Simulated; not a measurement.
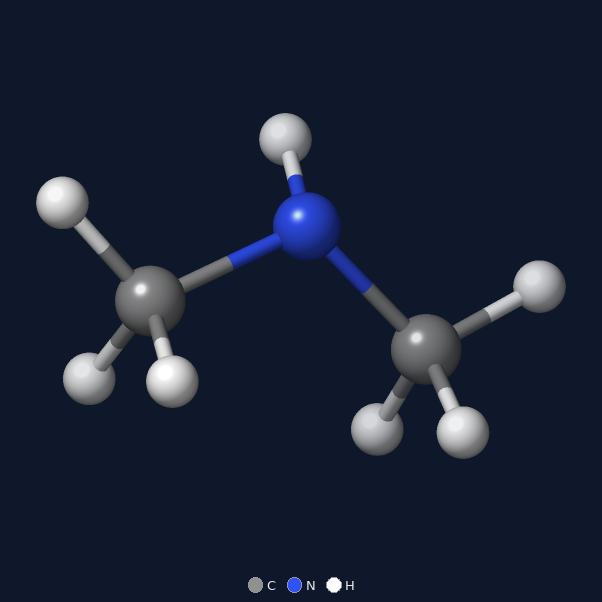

The picture shows a molecular structure as a ball-and-stick model.

The geometry was computed by an optimisation with PBE0-D4/def2-TZVP. No frequency run is at hand to confirm it as a minimum.

Describe the molecule.

The molecule is C₂H₇N. The point group is Cs. Coordination: 2 C tetrahedral; 1 N trigonal pyramidal.

The PBE0-D4/def2-TZVP run behind this (10 atoms in its input) needed 13 s on 2 threads of Arm Neoverse V1. The host was shared, so the time is rough. The program was a development build.
